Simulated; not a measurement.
**MgNH6ClO2: molecular dynamics (part 1 of 4)**

MgNH6ClO2, computed with RKS PBE-D4/def2-mTZVP.

It belongs to a series of runs on one base structure; here: dynamics from the highest image of the converged band. Figures and captions count atoms from 1; the log counts them from 0 in places.

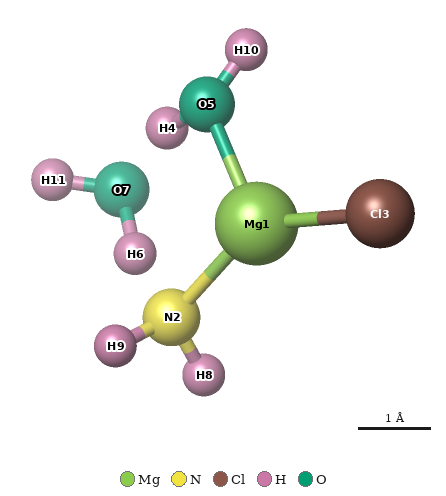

The structure as given in the input (ball-and-stick view, seen at a tilt; atoms are numbered from 1 in the order of the input). Sticks mark near contacts. Bond lengths as drawn: Cl–Mg 2.24 Å, H–N 1.03 Å, H–O 0.97 to 1.13 Å, Mg–N 2.02 Å and Mg–O 2.00 Å.

## The input
```yaml
crystal:
  periodic: [false, false, false]
  atoms:
    - { symbol: Mg, position_ang: [-1.477858, -0.188728, -0.041386] }
    - { symbol: "N", position_ang: [0.112458, -1.402857, -0.30517] }
    - { symbol: Cl, position_ang: [-3.694404, -0.191009, 0.281218] }
    - { symbol: H, position_ang: [0.545364, 1.267528, 0.222049] }
    - { symbol: O, position_ang: [-0.488602, 1.541393, 0.058098] }
    - { symbol: H, position_ang: [1.167983, -0.452381, 0.043216] }
    - { symbol: O, position_ang: [1.726425, 0.471412, 0.370649] }
    - { symbol: H, position_ang: [0.182251, -2.223405, 0.305802] }
    - { symbol: H, position_ang: [0.282691, -1.769618, -1.247541] }
    - { symbol: H, position_ang: [-0.734788, 2.280573, 0.63988] }
    - { symbol: H, position_ang: [2.378483, 0.666889, -0.326916] }
basis:
  gaussian: { orbitals: def2-mTZVP }
hamiltonian:
  xc: pbe
  dispersion: d4
md:
  timestep: 0.5
  n_steps: 200
  ensemble: nve
  temperature: 300.0
  initial_velocities: maxwell_boltzmann
  seed: 11369
```

Launch command:
```bash
dft run input.yaml --threads 4 --pin off --max-ram 5120MiB --backend cpu --events-out ev --progress --plain --runs-dir out
```

## Log
```
Engine: dft, aarch64-unknown-linux-gnu
Functional definition: PBE
  parameter kappa = 0.804
  parameter beta = 0.06672455060314922
  exchange = pbe_x(kappa = kappa, mu = beta*pi^2/3)
  correlation = pbe_c(beta = beta)
1120 factors; their error is unknown
mean field evaluation 1: about -23621.6010 eV, gradient 1.0e2 eV
mean field evaluation 2: about -23542.0149 eV, gradient 2.0e2 eV
mean field evaluation 4: about -23639.7586 eV, gradient 2.2e1 eV
mean field evaluation 8: about -23640.6311 eV, gradient 3.2e-1 eV
mean field evaluation 16: about -23640.5844 eV, gradient 3.3e-4 eV
mean field -23640.58439454 eV, -868.7754523356 hartree, gradient 4.5e-5 eV, S^2 0.000000; 0 other end points of the search recorded, 0 dependent functions left out
the calculation of the forces begins
reference -23640.58444315 eV, -868.7754541220 hartree; 29, 29 occupied and 92, 92 virtual orbitals, 1120 factors
md step     0: t =     0.00 fs  T =   300.0 K  F+E_penalty+E_count = -23640.76142430 eV  E_kin = 0.349002 eV  conserved = -23640.41242230 eV  (29 SCF iters)
these checks for a lower state are left out or cut short: starts, cluster_reference, orbital_swaps, neighbouring_geometries, increment
1120 factors; their error is unknown
mean field -23640.58165458 eV, -868.7753516440 hartree, gradient 1.8e-5 eV, S^2 0.000000; 0 other end points of the search recorded, 0 dependent functions left out
the calculation of the forces begins
reference -23640.58170315 eV, -868.7753534291 hartree; 29, 29 occupied and 92, 92 virtual orbitals, 1120 factors
md step     1: t =     0.50 fs  T =   297.7 K  F+E_penalty+E_count = -23640.75864262 eV  E_kin = 0.346310 eV  conserved = -23640.41233301 eV  (30 SCF iters, 15 dispersion substeps)
[... from here on the SCF iterations and repeated set-up lines of each step are left out, up to the last step ...]
md step     2: t =     1.00 fs  T =   290.5 K  F+E_penalty+E_count = -23640.75012982 eV  E_kin = 0.337959 eV  conserved = -23640.41217068 eV  (30 SCF iters, 15 dispersion substeps)
md step     3: t =     1.50 fs  T =   280.5 K  F+E_penalty+E_count = -23640.73826033 eV  E_kin = 0.326271 eV  conserved = -23640.41198952 eV  (29 SCF iters, 15 dispersion substeps)
md step     4: t =     2.00 fs  T =   269.8 K  F+E_penalty+E_count = -23640.72571595 eV  E_kin = 0.313860 eV  conserved = -23640.41185625 eV  (31 SCF iters, 15 dispersion substeps)
md step     5: t =     2.50 fs  T =   260.2 K  F+E_penalty+E_count = -23640.71447790 eV  E_kin = 0.302664 eV  conserved = -23640.41181348 eV  (31 SCF iters, 15 dispersion substeps)
md step     6: t =     3.00 fs  T =   252.1 K  F+E_penalty+E_count = -23640.70518279 eV  E_kin = 0.293328 eV  conserved = -23640.41185466 eV  (31 SCF iters, 15 dispersion substeps)
md step     7: t =     3.50 fs  T =   245.2 K  F+E_penalty+E_count = -23640.69721296 eV  E_kin = 0.285283 eV  conserved = -23640.41192990 eV  (31 SCF iters, 15 dispersion substeps)
md step     8: t =     4.00 fs  T =   238.5 K  F+E_penalty+E_count = -23640.68943965 eV  E_kin = 0.277462 eV  conserved = -23640.41197805 eV  (31 SCF iters, 15 dispersion substeps)
md step     9: t =     4.50 fs  T =   231.4 K  F+E_penalty+E_count = -23640.68114593 eV  E_kin = 0.269185 eV  conserved = -23640.41196047 eV  (31 SCF iters, 15 dispersion substeps)
md step    10: t =     5.00 fs  T =   224.1 K  F+E_penalty+E_count = -23640.67262020 eV  E_kin = 0.260744 eV  conserved = -23640.41187663 eV  (31 SCF iters, 15 dispersion substeps)
md step    11: t =     5.50 fs  T =   217.8 K  F+E_penalty+E_count = -23640.66518289 eV  E_kin = 0.253427 eV  conserved = -23640.41175623 eV  (31 SCF iters, 15 dispersion substeps)
md step    12: t =     6.00 fs  T =   214.1 K  F+E_penalty+E_count = -23640.66074072 eV  E_kin = 0.249099 eV  conserved = -23640.41164167 eV  (31 SCF iters, 15 dispersion substeps)
md step    13: t =     6.50 fs  T =   214.5 K  F+E_penalty+E_count = -23640.66113108 eV  E_kin = 0.249560 eV  conserved = -23640.41157148 eV  (30 SCF iters, 15 dispersion substeps)
md step    14: t =     7.00 fs  T =   220.0 K  F+E_penalty+E_count = -23640.66751810 eV  E_kin = 0.255948 eV  conserved = -23640.41156990 eV  (30 SCF iters, 15 dispersion substeps)
md step    15: t =     7.50 fs  T =   230.7 K  F+E_penalty+E_count = -23640.68001106 eV  E_kin = 0.268369 eV  conserved = -23640.41164252 eV  (31 SCF iters, 15 dispersion substeps)
md step    16: t =     8.00 fs  T =   245.7 K  F+E_penalty+E_count = -23640.69757936 eV  E_kin = 0.285802 eV  conserved = -23640.41177770 eV  (31 SCF iters, 15 dispersion substeps)
md step    17: t =     8.50 fs  T =   263.3 K  F+E_penalty+E_count = -23640.71826016 eV  E_kin = 0.306312 eV  conserved = -23640.41194767 eV  (31 SCF iters, 15 dispersion substeps)
md step    18: t =     9.00 fs  T =   281.5 K  F+E_penalty+E_count = -23640.73961704 eV  E_kin = 0.327503 eV  conserved = -23640.41211425 eV  (29 SCF iters, 15 dispersion substeps)
md step    19: t =     9.50 fs  T =   298.4 K  F+E_penalty+E_count = -23640.75935891 eV  E_kin = 0.347122 eV  conserved = -23640.41223700 eV  (30 SCF iters, 15 dispersion substeps)
md step    20: t =    10.00 fs  T =   312.6 K  F+E_penalty+E_count = -23640.77598167 eV  E_kin = 0.363698 eV  conserved = -23640.41228377 eV  (31 SCF iters, 15 dispersion substeps)
md step    21: t =    10.50 fs  T =   324.1 K  F+E_penalty+E_count = -23640.78925057 eV  E_kin = 0.377006 eV  conserved = -23640.41224429 eV  (31 SCF iters, 15 dispersion substeps)
md step    22: t =    11.00 fs  T =   333.7 K  F+E_penalty+E_count = -23640.80032295 eV  E_kin = 0.388182 eV  conserved = -23640.41214046 eV  (31 SCF iters, 15 dispersion substeps)
md step    23: t =    11.50 fs  T =   343.3 K  F+E_penalty+E_count = -23640.81136959 eV  E_kin = 0.399341 eV  conserved = -23640.41202823 eV  (31 SCF iters, 15 dispersion substeps)
md step    24: t =    12.00 fs  T =   354.7 K  F+E_penalty+E_count = -23640.82468077 eV  E_kin = 0.412691 eV  conserved = -23640.41199000 eV  (30 SCF iters, 15 dispersion substeps)
md step    25: t =    12.50 fs  T =   369.0 K  F+E_penalty+E_count = -23640.84139425 eV  E_kin = 0.429274 eV  conserved = -23640.41211994 eV  (30 SCF iters, 15 dispersion substeps)
md step    26: t =    13.00 fs  T =   384.8 K  F+E_penalty+E_count = -23640.86011915 eV  E_kin = 0.447621 eV  conserved = -23640.41249864 eV  (30 SCF iters, 15 dispersion substeps)
md step    27: t =    13.50 fs  T =   397.8 K  F+E_penalty+E_count = -23640.87588693 eV  E_kin = 0.462743 eV  conserved = -23640.41314432 eV  (30 SCF iters, 15 dispersion substeps)
md step    28: t =    14.00 fs  T =   400.8 K  F+E_penalty+E_count = -23640.88016682 eV  E_kin = 0.466235 eV  conserved = -23640.41393220 eV  (30 SCF iters, 15 dispersion substeps)
md step    29: t =    14.50 fs  T =   385.6 K  F+E_penalty+E_count = -23640.86306315 eV  E_kin = 0.448544 eV  conserved = -23640.41451906 eV  (30 SCF iters, 15 dispersion substeps)
md step    30: t =    15.00 fs  T =   347.5 K  F+E_penalty+E_count = -23640.81860447 eV  E_kin = 0.404218 eV  conserved = -23640.41438608 eV  (30 SCF iters, 15 dispersion substeps)
md step    31: t =    15.50 fs  T =   291.4 K  F+E_penalty+E_count = -23640.75212132 eV  E_kin = 0.338947 eV  conserved = -23640.41317427 eV  (31 SCF iters, 15 dispersion substeps)
md step    32: t =    16.00 fs  T =   234.9 K  F+E_penalty+E_count = -23640.68452689 eV  E_kin = 0.273253 eV  conserved = -23640.41127377 eV  (31 SCF iters, 15 dispersion substeps)
md step    33: t =    16.50 fs  T =   202.5 K  F+E_penalty+E_count = -23640.64550118 eV  E_kin = 0.235550 eV  conserved = -23640.40995114 eV  (31 SCF iters, 15 dispersion substeps)
md step    34: t =    17.00 fs  T =   210.3 K  F+E_penalty+E_count = -23640.65496745 eV  E_kin = 0.244699 eV  conserved = -23640.41026815 eV  (31 SCF iters, 15 dispersion substeps)
md step    35: t =    17.50 fs  T =   254.7 K  F+E_penalty+E_count = -23640.70821391 eV  E_kin = 0.296341 eV  conserved = -23640.41187271 eV  (31 SCF iters, 15 dispersion substeps)
md step    36: t =    18.00 fs  T =   315.7 K  F+E_penalty+E_count = -23640.78070527 eV  E_kin = 0.367235 eV  conserved = -23640.41347063 eV  (31 SCF iters, 15 dispersion substeps)
md step    37: t =    18.50 fs  T =   371.5 K  F+E_penalty+E_count = -23640.84643983 eV  E_kin = 0.432227 eV  conserved = -23640.41421318 eV  (29 SCF iters, 15 dispersion substeps)
md step    38: t =    19.00 fs  T =   410.0 K  F+E_penalty+E_count = -23640.89104618 eV  E_kin = 0.476915 eV  conserved = -23640.41413130 eV  (31 SCF iters, 15 dispersion substeps)
md step    39: t =    19.50 fs  T =   428.9 K  F+E_penalty+E_count = -23640.91256603 eV  E_kin = 0.498921 eV  conserved = -23640.41364548 eV  (30 SCF iters, 15 dispersion substeps)
md step    40: t =    20.00 fs  T =   432.2 K  F+E_penalty+E_count = -23640.91593368 eV  E_kin = 0.502831 eV  conserved = -23640.41310303 eV  (30 SCF iters, 17 dispersion substeps)
md step    41: t =    20.50 fs  T =   425.7 K  F+E_penalty+E_count = -23640.90785038 eV  E_kin = 0.495188 eV  conserved = -23640.41266190 eV  (30 SCF iters, 17 dispersion substeps)
md step    42: t =    21.00 fs  T =   414.1 K  F+E_penalty+E_count = -23640.89415142 eV  E_kin = 0.481791 eV  conserved = -23640.41236058 eV  (31 SCF iters, 17 dispersion substeps)
md step    43: t =    21.50 fs  T =   401.2 K  F+E_penalty+E_count = -23640.87895213 eV  E_kin = 0.466760 eV  conserved = -23640.41219176 eV  (31 SCF iters, 17 dispersion substeps)
md step    44: t =    22.00 fs  T =   388.9 K  F+E_penalty+E_count = -23640.86456494 eV  E_kin = 0.452433 eV  conserved = -23640.41213180 eV  (31 SCF iters, 17 dispersion substeps)
md step    45: t =    22.50 fs  T =   377.9 K  F+E_penalty+E_count = -23640.85175896 eV  E_kin = 0.439618 eV  conserved = -23640.41214097 eV  (30 SCF iters, 17 dispersion substeps)
md step    46: t =    23.00 fs  T =   368.0 K  F+E_penalty+E_count = -23640.84030957 eV  E_kin = 0.428140 eV  conserved = -23640.41216945 eV  (31 SCF iters, 17 dispersion substeps)
md step    47: t =    23.50 fs  T =   358.9 K  F+E_penalty+E_count = -23640.82972173 eV  E_kin = 0.417547 eV  conserved = -23640.41217450 eV  (30 SCF iters, 17 dispersion substeps)
md step    48: t =    24.00 fs  T =   350.5 K  F+E_penalty+E_count = -23640.81985844 eV  E_kin = 0.407721 eV  conserved = -23640.41213755 eV  (31 SCF iters, 17 dispersion substeps)
md step    49: t =    24.50 fs  T =   343.1 K  F+E_penalty+E_count = -23640.81123002 eV  E_kin = 0.399165 eV  conserved = -23640.41206496 eV  (31 SCF iters, 17 dispersion substeps)
md step    50: t =    25.00 fs  T =   337.8 K  F+E_penalty+E_count = -23640.80492004 eV  E_kin = 0.392946 eV  conserved = -23640.41197420 eV  (31 SCF iters, 17 dispersion substeps)
md step    51: t =    25.50 fs  T =   335.6 K  F+E_penalty+E_count = -23640.80232856 eV  E_kin = 0.390448 eV  conserved = -23640.41188064 eV  (31 SCF iters, 17 dispersion substeps)
md step    52: t =    26.00 fs  T =   337.9 K  F+E_penalty+E_count = -23640.80493016 eV  E_kin = 0.393137 eV  conserved = -23640.41179357 eV  (31 SCF iters, 17 dispersion substeps)
md step    53: t =    26.50 fs  T =   345.9 K  F+E_penalty+E_count = -23640.81411307 eV  E_kin = 0.402390 eV  conserved = -23640.41172322 eV  (30 SCF iters, 17 dispersion substeps)
md step    54: t =    27.00 fs  T =   360.4 K  F+E_penalty+E_count = -23640.83101382 eV  E_kin = 0.419322 eV  conserved = -23640.41169184 eV  (31 SCF iters, 17 dispersion substeps)
md step    55: t =    27.50 fs  T =   382.0 K  F+E_penalty+E_count = -23640.85619458 eV  E_kin = 0.444453 eV  conserved = -23640.41174144 eV  (30 SCF iters, 17 dispersion substeps)
md step    56: t =    28.00 fs  T =   410.1 K  F+E_penalty+E_count = -23640.88904571 eV  E_kin = 0.477110 eV  conserved = -23640.41193573 eV  (29 SCF iters, 17 dispersion substeps)
md step    57: t =    28.50 fs  T =   442.3 K  F+E_penalty+E_count = -23640.92691110 eV  E_kin = 0.514561 eV  conserved = -23640.41235034 eV  (30 SCF iters, 17 dispersion substeps)
md step    58: t =    29.00 fs  T =   473.7 K  F+E_penalty+E_count = -23640.96412093 eV  E_kin = 0.551076 eV  conserved = -23640.41304467 eV  (30 SCF iters, 17 dispersion substeps)
md step    59: t =    29.50 fs  T =   496.4 K  F+E_penalty+E_count = -23640.99141481 eV  E_kin = 0.577429 eV  conserved = -23640.41398582 eV  (30 SCF iters, 17 dispersion substeps)
md step    60: t =    30.00 fs  T =   500.3 K  F+E_penalty+E_count = -23640.99689139 eV  E_kin = 0.581984 eV  conserved = -23640.41490773 eV  (30 SCF iters, 17 dispersion substeps)
md step    61: t =    30.50 fs  T =   477.3 K  F+E_penalty+E_count = -23640.97043115 eV  E_kin = 0.555240 eV  conserved = -23640.41519148 eV  (30 SCF iters, 17 dispersion substeps)
md step    62: t =    31.00 fs  T =   428.7 K  F+E_penalty+E_count = -23640.91280302 eV  E_kin = 0.498696 eV  conserved = -23640.41410671 eV  (31 SCF iters, 17 dispersion substeps)
md step    63: t =    31.50 fs  T =   372.5 K  F+E_penalty+E_count = -23640.84507138 eV  E_kin = 0.433325 eV  conserved = -23640.41174640 eV  (31 SCF iters, 17 dispersion substeps)
md step    64: t =    32.00 fs  T =   339.7 K  F+E_penalty+E_count = -23640.80500090 eV  E_kin = 0.395184 eV  conserved = -23640.40981689 eV  (31 SCF iters, 17 dispersion substeps)
md step    65: t =    32.50 fs  T =   353.6 K  F+E_penalty+E_count = -23640.82161093 eV  E_kin = 0.411345 eV  conserved = -23640.41026585 eV  (30 SCF iters, 17 dispersion substeps)
md step    66: t =    33.00 fs  T =   408.8 K  F+E_penalty+E_count = -23640.88831065 eV  E_kin = 0.475582 eV  conserved = -23640.41272864 eV  (30 SCF iters, 17 dispersion substeps)
md step    67: t =    33.50 fs  T =   475.4 K  F+E_penalty+E_count = -23640.96804076 eV  E_kin = 0.553069 eV  conserved = -23640.41497196 eV  (30 SCF iters, 17 dispersion substeps)
md step    68: t =    34.00 fs  T =   523.4 K  F+E_penalty+E_count = -23641.02456350 eV  E_kin = 0.608940 eV  conserved = -23640.41562306 eV  (30 SCF iters, 17 dispersion substeps)
md step    69: t =    34.50 fs  T =   540.3 K  F+E_penalty+E_count = -23641.04358485 eV  E_kin = 0.628586 eV  conserved = -23640.41499874 eV  (31 SCF iters, 17 dispersion substeps)
md step    70: t =    35.00 fs  T =   529.7 K  F+E_penalty+E_count = -23641.03027222 eV  E_kin = 0.616276 eV  conserved = -23640.41399655 eV  (31 SCF iters, 17 dispersion substeps)
md step    71: t =    35.50 fs  T =   501.8 K  F+E_penalty+E_count = -23640.99697554 eV  E_kin = 0.583796 eV  conserved = -23640.41317918 eV  (31 SCF iters, 17 dispersion substeps)
md step    72: t =    36.00 fs  T =   465.9 K  F+E_penalty+E_count = -23640.95462076 eV  E_kin = 0.541961 eV  conserved = -23640.41265933 eV  (30 SCF iters, 17 dispersion substeps)
md step    73: t =    36.50 fs  T =   428.1 K  F+E_penalty+E_count = -23640.91041696 eV  E_kin = 0.498078 eV  conserved = -23640.41233886 eV  (30 SCF iters, 17 dispersion substeps)
md step    74: t =    37.00 fs  T =   392.6 K  F+E_penalty+E_count = -23640.86888111 eV  E_kin = 0.456771 eV  conserved = -23640.41210990 eV  (31 SCF iters, 17 dispersion substeps)
md step    75: t =    37.50 fs  T =   362.2 K  F+E_penalty+E_count = -23640.83327994 eV  E_kin = 0.421362 eV  conserved = -23640.41191772 eV  (31 SCF iters, 17 dispersion substeps)
md step    76: t =    38.00 fs  T =   339.3 K  F+E_penalty+E_count = -23640.80642843 eV  E_kin = 0.394683 eV  conserved = -23640.41174504 eV  (29 SCF iters, 17 dispersion substeps)
md step    77: t =    38.50 fs  T =   326.1 K  F+E_penalty+E_count = -23640.79095924 eV  E_kin = 0.379371 eV  conserved = -23640.41158794 eV  (31 SCF iters, 17 dispersion substeps)
md step    78: t =    39.00 fs  T =   324.8 K  F+E_penalty+E_count = -23640.78936422 eV  E_kin = 0.377911 eV  conserved = -23640.41145324 eV  (31 SCF iters, 17 dispersion substeps)
md step    79: t =    39.50 fs  T =   337.4 K  F+E_penalty+E_count = -23640.80383889 eV  E_kin = 0.392465 eV  conserved = -23640.41137417 eV  (30 SCF iters, 17 dispersion substeps)
md step    80: t =    40.00 fs  T =   364.7 K  F+E_penalty+E_count = -23640.83571679 eV  E_kin = 0.424290 eV  conserved = -23640.41142710 eV  (30 SCF iters, 17 dispersion substeps)
md step    81: t =    40.50 fs  T =   406.2 K  F+E_penalty+E_count = -23640.88428200 eV  E_kin = 0.472550 eV  conserved = -23640.41173213 eV  (30 SCF iters, 17 dispersion substeps)
md step    82: t =    41.00 fs  T =   457.8 K  F+E_penalty+E_count = -23640.94500749 eV  E_kin = 0.532580 eV  conserved = -23640.41242717 eV  (29 SCF iters, 17 dispersion substeps)
md step    83: t =    41.50 fs  T =   510.7 K  F+E_penalty+E_count = -23641.00769991 eV  E_kin = 0.594104 eV  conserved = -23640.41359590 eV  (29 SCF iters, 17 dispersion substeps)
md step    84: t =    42.00 fs  T =   550.6 K  F+E_penalty+E_count = -23641.05569896 eV  E_kin = 0.640573 eV  conserved = -23640.41512639 eV  (30 SCF iters, 17 dispersion substeps)
md step    85: t =    42.50 fs  T =   560.3 K  F+E_penalty+E_count = -23641.06828105 eV  E_kin = 0.651787 eV  conserved = -23640.41649422 eV  (30 SCF iters, 17 dispersion substeps)
md step    86: t =    43.00 fs  T =   526.5 K  F+E_penalty+E_count = -23641.02917266 eV  E_kin = 0.612496 eV  conserved = -23640.41667618 eV  (30 SCF iters, 17 dispersion substeps)
md step    87: t =    43.50 fs  T =   452.8 K  F+E_penalty+E_count = -23640.94147791 eV  E_kin = 0.526735 eV  conserved = -23640.41474292 eV  (31 SCF iters, 17 dispersion substeps)
md step    88: t =    44.00 fs  T =   367.8 K  F+E_penalty+E_count = -23640.83922887 eV  E_kin = 0.427894 eV  conserved = -23640.41133503 eV  (30 SCF iters, 17 dispersion substeps)
md step    89: t =    44.50 fs  T =   314.9 K  F+E_penalty+E_count = -23640.77542697 eV  E_kin = 0.366306 eV  conserved = -23640.40912120 eV  (29 SCF iters, 17 dispersion substeps)
md step    90: t =    45.00 fs  T =   321.0 K  F+E_penalty+E_count = -23640.78347545 eV  E_kin = 0.373448 eV  conserved = -23640.41002706 eV  (30 SCF iters, 17 dispersion substeps)
md step    91: t =    45.50 fs  T =   376.3 K  F+E_penalty+E_count = -23640.85047201 eV  E_kin = 0.437713 eV  conserved = -23640.41275930 eV  (30 SCF iters, 17 dispersion substeps)
md step    92: t =    46.00 fs  T =   446.6 K  F+E_penalty+E_count = -23640.93444601 eV  E_kin = 0.519554 eV  conserved = -23640.41489189 eV  (30 SCF iters, 17 dispersion substeps)
md step    93: t =    46.50 fs  T =   501.6 K  F+E_penalty+E_count = -23640.99906708 eV  E_kin = 0.583487 eV  conserved = -23640.41558036 eV  (30 SCF iters, 17 dispersion substeps)
md step    94: t =    47.00 fs  T =   527.1 K  F+E_penalty+E_count = -23641.02843896 eV  E_kin = 0.613140 eV  conserved = -23640.41529847 eV  (31 SCF iters, 17 dispersion substeps)
md step    95: t =    47.50 fs  T =   522.4 K  F+E_penalty+E_count = -23641.02233295 eV  E_kin = 0.607705 eV  conserved = -23640.41462770 eV  (31 SCF iters, 17 dispersion substeps)
md step    96: t =    48.00 fs  T =   493.6 K  F+E_penalty+E_count = -23640.98804808 eV  E_kin = 0.574199 eV  conserved = -23640.41384899 eV  (29 SCF iters, 17 dispersion substeps)
md step    97: t =    48.50 fs  T =   449.4 K  F+E_penalty+E_count = -23640.93585598 eV  E_kin = 0.522798 eV  conserved = -23640.41305754 eV  (31 SCF iters, 17 dispersion substeps)
md step    98: t =    49.00 fs  T =   399.5 K  F+E_penalty+E_count = -23640.87710195 eV  E_kin = 0.464791 eV  conserved = -23640.41231050 eV  (31 SCF iters, 17 dispersion substeps)
md step    99: t =    49.50 fs  T =   353.6 K  F+E_penalty+E_count = -23640.82298114 eV  E_kin = 0.411305 eV  conserved = -23640.41167647 eV  (31 SCF iters, 17 dispersion substeps)
```

The PBE-D4/def2-mTZVP dynamics run behind this (11 atoms in its input) took 6.9 min of wall time on 4 threads of Arm Neoverse N1, with a peak memory of 0.17 GiB. The host was shared, and the program was a development build.
